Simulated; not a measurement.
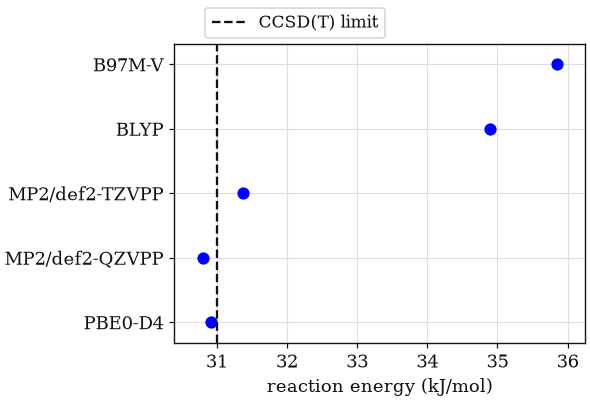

Electronic reaction energy of GaNH₃SCl ([NH2][Ga]([SH])[Cl]) + H₂S (S) → GaNH₄S₂ ([NH2][Ga]([SH])[SH]) + HCl (Cl) (SMILES in brackets) at several levels (functionals in def2-TZVPP unless a basis is named), isolated molecules at PBE0-D4 triple-zeta geometries, minima by their frequencies, no zero-point or thermal terms. The line is frozen-core CCSD(T) at the basis limit (MP2 extrapolated from triple and quadruple zeta, plus CCSD(T) less MP2 in a smaller set). No dispersion term is added to BLYP. The distance of MP2/def2-TZVPP and MP2/def2-QZVPP to the limit includes basis error.

> What range do the values span, the line included?

From 30.8 kJ/mol (MP2/def2-QZVPP) to 35.9 kJ/mol (B97M-V).

> What do zero-point energy and temperature add?

Zero-point change −1.2 kJ/mol; at 298.15 K and 1 bar the CCSD(T) limit plus thermal terms gives an enthalpy of reaction of 30.8 and a free energy of 31.7 kJ/mol (harmonic PBE0-D4 modes, ideal gas).

Caveats: no scalar relativity up to krypton; outer-core shells are correlated without core-valence functions, which makes the correlated values less sure.
